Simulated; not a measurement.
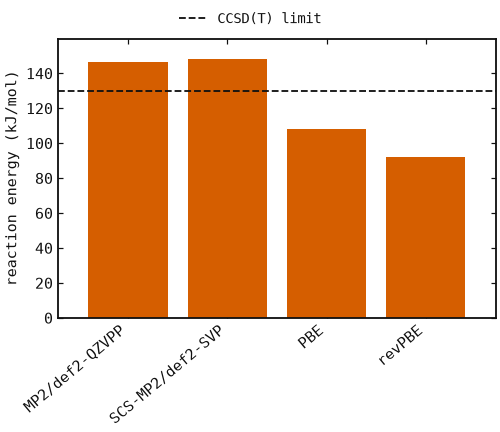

Electronic reaction energy of CH₆FGeN ([CH3][GeH]([NH2])[F]) → CH₃FGe ([CH3][Ge][F]) [singlet] + NH₃ (N) (SMILES in brackets) at several levels (functionals in def2-TZVPP unless a basis is named), isolated molecules at PBE0-D4 triple-zeta geometries, minima by their frequencies, no zero-point or thermal terms. The line is frozen-core CCSD(T) at the basis limit (MP2 extrapolated from triple and quadruple zeta, plus CCSD(T) less MP2 in a smaller set). The distance of MP2/def2-QZVPP and SCS-MP2/def2-SVP to the limit includes basis error. The limit lies 12.5 kJ/mol from CCSD(T)/def2-TZVPP, so the line itself is uncertain by a part of that.

Question: Which level comes closest to the line (CCSD(T) limit), and which misses most?

Answer: Closest MP2/def2-QZVPP (146.3 kJ/mol), against 129.8 kJ/mol; farthest revPBE (92.2 kJ/mol).

Question: What range do the values span, the line included?

Answer: From 92.2 kJ/mol (revPBE) to 147.9 kJ/mol (SCS-MP2/def2-SVP).

Note: no scalar relativity up to krypton; outer-core shells are correlated without core-valence functions, which makes the correlated values less sure.
